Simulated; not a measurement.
**Single-point calculation of LuZn**

System: LuZn (Pm-3m, 2 atoms in the cell).
Method: DFT, PBEsol, plane waves, PAW, no spin polarisation.

The structure was built on a prototype by a generator; it need not be a known phase.

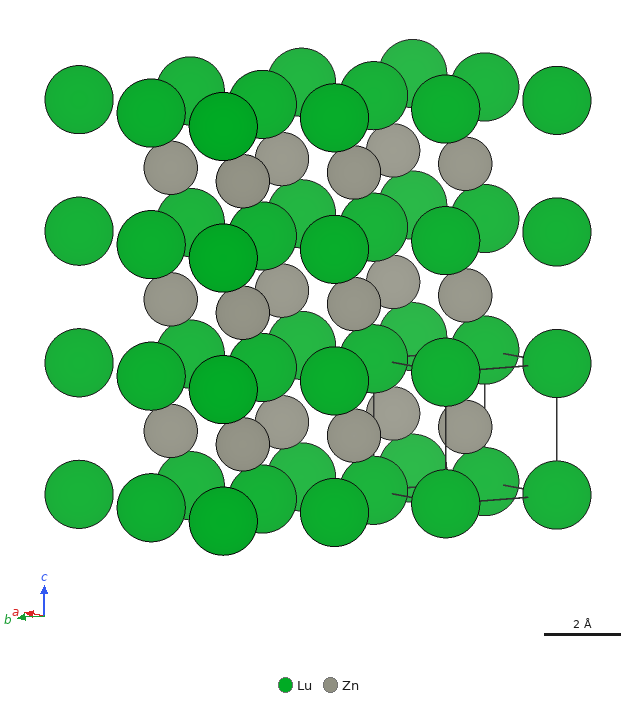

*The structure as given in the input (spheres-only view of the cell of the calculation, repeated 2 × 3 × 3, seen at an oblique angle). An atom can appear more than once, as a periodic image.*

The input:
```yaml
crystal:
  lattice:
    - [3.4909972711, 0.0, 0.0]
    - [0.0, 3.4909972711, 0.0]
    - [0.0, 0.0, 3.4909972711]
  atoms:
    - { symbol: Lu, position: [0.0, 0.0, 0.0] }
    - { symbol: Zn, position: [0.5, 0.5, 0.5] }
basis:
  ecutwfc: 420
  ecutrho_ratio: 4
kpoints:
  mp_grid: { grid: [3, 3, 3] }
hamiltonian:
  xc: pbesol
scf:
  occupations: { method: gaussian, width: 0.05 }
output:
  forces: true
  stress: true
  write_density: true
  write_potential: true
  elf: true
  volumetric_format: npy
```

Run on 4 threads of Arm Neoverse V1, 24 GiB of memory available, shared host.

Launched with:
```bash
dft run input.yaml --threads 4 --pin off --max-ram 9216MiB --backend cpu --events-out ev --progress --plain --runs-dir out
```

Output:
```
Engine: dft, aarch64-unknown-linux-gnu
Pseudopotentials: kind: paw
Pseudopotential: Lu, paw, valence charge 25, recommended cutoff 420 eV (normal), Lu.paw
Pseudopotential: Zn, paw, valence charge 12, recommended cutoff 420 eV (normal), Zn.paw
Functional definition: PBEsol
  exchange = pbesol_x
  correlation = pbesol_c
Crystal: 2 atoms, lattice volume = 42.545 Å³
Basis set: ecut = 420 eV, 847 PW (Γ), exchange–correlation on 48×48×48 points (8 copies of the dense FFT grid, shifted against one another)
Bands: 23, of which v1, the nominal top of the filled ones, is band 19 counted from 1 (18 counted from 0)
Symmetry: 48 space group operations
Space group: Pm-3m (ITA 221), of the structure as read, at distance tolerance 3.5e-5 Å
k-points: 4 of 27
Non-local potential: Lu, projectors of the file, l = 0: 3, l = 1: 2, l = 2: 2, l = 3: 3
Non-local potential: Zn, projectors of the file, l = 0: 2, l = 1: 2, l = 2: 3, l = 3: 1
PAW form: soft (Blöchl's): semilocal exchange-correlation on the pseudo side does not see the compensation charge
PAW frozen core: Lu, regenerated for the run's functional, and the local potential with it (the file was generated under x = pbe(κ = 0.804, μ = 0.2195149727645171), c = pbe(β = 0.06672455060314922))
PAW frozen core: Zn, regenerated for the run's functional, and the local potential with it (the file was generated under x = pbe(κ = 0.804, μ = 0.2195149727645171), c = pbe(β = 0.06672455060314922))
PAW one-centre angular grid: Lu, 590 points (default); XC on 64 Gauss nodes
PAW one-centre angular grid: Zn, 590 points (default); XC on 64 Gauss nodes
Initial density: superposition of atomic densities (neutral atoms: chi_scale 0, normalization atom), corrected by the library's trained network
Initial wavefunctions: pseudopotential atomic-orbital guess
Functional: x = pbesol(κ = 0.804, μ = 0.12345679012345678), c = pbesol(β = 0.046)
SCF iter   1: F=—  HF=-17893.049583 eV  |F-HF|=—  |Δ(HF+E_count)|=         —  Δρ=4.21e-3  dr2=4.13e-3  ethr=1.77e-3  ⟨swp⟩=5.2  Hψ=428  notcnv=0
preconditioner: auto → Resta (q_TF=auto, 2.666 Å⁻¹)  ε∞=8.8  [insulator: Δε(μ)=0.443 eV  Ē_g=12.038 eV  σ=0.050 eV  W_gap=0.54  n_scr=18 (ndim 8)  ℏωp=33.7 eV  f_vac=0.000  D(μ)=9.98/eV (n_scr^D=202)  ε∞_Penn≈8.8]
SCF iter   2: F=—  HF=-17893.046639 eV  |F-HF|=—  |Δ(HF+E_count)|=   2.94e-3  Δρ=2.57e-3  dr2=1.71e-3  ethr=1.12e-5  ⟨swp⟩=3.2  Hψ=237  notcnv=0  defer=1
SCF iter   3: F=—  HF=-17893.045613 eV  |F-HF|=—  |Δ(HF+E_count)|=   1.03e-3  Δρ=1.87e-3  dr2=9.20e-4  ethr=4.62e-6  ⟨swp⟩=3.0  Hψ=201  notcnv=0  defer=1
SCF iter   4: F=—  HF=-17893.045751 eV  |F-HF|=—  |Δ(HF+E_count)|=   1.39e-4  Δρ=7.05e-4  dr2=1.44e-4  ethr=2.49e-6  ⟨swp⟩=2.0  Hψ=140  notcnv=0  defer=1
SCF iter   5: F=—  HF=-17893.045746 eV  |F-HF|=—  |Δ(HF+E_count)|=   5.51e-6  Δρ=2.67e-4  dr2=1.80e-5  ethr=3.90e-7  ⟨swp⟩=2.2  Hψ=138  notcnv=0  defer=1
SCF iter   6: F=—  HF=-17893.045720 eV  |F-HF|=—  |Δ(HF+E_count)|=   2.57e-5  Δρ=1.24e-4  dr2=3.03e-6  ethr=4.85e-8  ⟨swp⟩=3.5  Hψ=205  notcnv=0  defer=1
SCF iter   7: F=—  HF=-17893.045723 eV  |F-HF|=—  |Δ(HF+E_count)|=   2.79e-6  Δρ=2.54e-5  dr2=1.45e-7  ethr=8.19e-9  ⟨swp⟩=2.2  Hψ=161  notcnv=0  defer=1
SCF iter   8: F=-17893.045722 eV  HF=-17893.045722 eV  |F-HF|=3.46e-9  |Δ(HF+E_count)|=   1.04e-6  Δρ=2.80e-6  dr2=2.28e-9  ethr=2.70e-10  ⟨swp⟩=14.0  Hψ=1004  notcnv=0
SCF 1 converged in 8 iterations: F = -17893.045722 eV  dr2 = 2.28e-9
  greatest PAW one-centre occupation: 0.998 electrons in one spin orbital (limit 2), on the Lu atom at site 0 (counted from 0), in its partial waves of l = 0
SCF converged after 8 iterations
Free energy (F): -17893.045722 eV
Harris-Foulkes:  -17893.045722 eV  (|F-HF|=3.46e-9)
Internal energy: -17893.033253 eV  (E = F + TS)
E sigma→0 (E₀):  -17893.039487 eV
Entropy (-TS):   -0.012469 eV (-6.235 meV/atom)
Fermi energy:    12.863831 eV
--- Per-component energies (eV) ---
  E_band       = 58.160588
  E_kinetic    = 549.519211
  E_local      = -8165.557103  (includes V_loc(G=0)·N_el)
  E_nonlocal   = 1191.352194
  E_hartree    = 3415.689561
  E_xc         = -352.937784
  E_vxc        = -310.905897  (∫ρ·V_xc dr)
  E_paw        = -9040.835583  (= ΣΔE_a)
  E_vpaw       = -37.630274  (= ΣTr[D̂ρ^β])
  E_aug_tail   = -0.000333  (compensation charges beyond the density's cutoff)
  E_ewald      = -5492.252939
  E_core_change = 1.989523  (= ΣΔE_core)
  E_smearing   = -0.012469  (= −TS)
  E_closure    = 0.000000  (closes the sum)
  Σ components = -17893.045722   (vs F -17893.045722, Δ=0.00e0)
--- Forces (eV/Å), atoms counted from 1 ---
  atom   1  Lu    -0.00000000     0.00000000     0.00000000
  atom   2  Zn     0.00000000    -0.00000000     0.00000000
  max |Σ_I F_I| component: 2.13e-29 eV/Å
--- Stress (GPa, compression-positive) ---
       -4.919807       0.000000       0.000000
        0.000000      -4.919807       0.000000
        0.000000       0.000000      -4.919807
  P = ⅓ Tr σ = -4.9198 GPa (-49.198 kbar)
--- Band table (eV) ---
  k-point 0: bands = ["-43.1545", "-13.7294", "-13.7294", "-13.7294", "5.2950", "6.0541", "6.0541", "6.2843", "6.2843", "6.2843", "8.0677", "8.0677", "8.0677", "8.0721", "8.0721", "8.0721", "8.1005", "13.3043", "13.3043", "18.0451", "18.0451", "18.0451", "18.1161"]
  k-point 1: bands = ["-43.1480", "-13.9212", "-13.7131", "-13.7131", "6.1030", "6.1795", "6.2446", "6.2446", "6.2913", "6.9950", "8.0417", "8.0689", "8.0814", "8.0814", "8.1008", "8.1008", "8.1094", "11.1482", "13.6420", "15.2596", "15.2596", "17.9031", "18.2169"]
  k-point 2: bands = ["-43.1416", "-13.8999", "-13.8938", "-13.6964", "6.0708", "6.1311", "6.2082", "6.2295", "6.3374", "8.0084", "8.0449", "8.0737", "8.0815", "8.0857", "8.0990", "8.1087", "8.3599", "11.5818", "12.8601", "14.6065", "15.9141", "16.7714", "18.9632"]
  k-point 3: bands = ["-43.1352", "-13.8793", "-13.8733", "-13.8733", "6.1119", "6.1769", "6.1769", "6.3409", "6.3409", "8.0299", "8.0652", "8.0652", "8.0691", "8.0868", "8.0868", "8.0936", "9.2243", "12.1904", "12.1904", "14.4426", "16.1714", "16.1714", "17.3915"]
```

File rho_z.tsv:
```
# z_ang	rho[e/angstrom^3]
# format = dft-planar-average/11
# lattice	3.490997271	0.000000000	0.000000000
# lattice	0.000000000	3.490997271	0.000000000
# lattice	0.000000000	0.000000000	3.490997271
# sites	2
# site	71	0.000000000	0.000000000	0.000000000
# site	30	1.745498636	1.745498636	1.745498636
0.000000	2.335353e0
0.145458	2.095738e0
0.290916	1.538430e0
0.436375	9.678631e-1
0.581833	5.646553e-1
0.727291	3.440545e-1
0.872749	2.528546e-1
1.018208	2.407950e-1
1.163666	2.862098e-1
1.309124	4.223605e-1
1.454582	7.241663e-1
1.600040	1.147193e0
1.745499	1.368024e0
1.890957	1.147193e0
2.036415	7.241663e-1
2.181873	4.223605e-1
2.327332	2.862098e-1
2.472790	2.407950e-1
2.618248	2.528546e-1
2.763706	3.440545e-1
2.909164	5.646553e-1
3.054623	9.678631e-1
3.200081	1.538430e0
3.345539	2.095738e0
```

Results in brief:

- outcome: converged
- space group (tolerance 0.01 Å): Pm-3m (221)
- electrons treated: 37
- free energy: −17893.0457 eV
- Fermi energy: 12.864 eV
- pressure: −4.92 GPa
- largest force (length of the vector): under 0.001 eV/Å
- peak memory: 0.3 GiB

Settings chosen away from the usual ones: kpoints.mp_grid.grid = [3, 3, 3]. These settings are looser than, or depart from, a standard set-up, so the numbers are not reference values for this system.

Timing: the run behind this (2 atoms in its input) needed 0.5 s (wall time) on 4 threads of Arm Neoverse V1. The machine was shared, so the time is rough. The program was a development build.
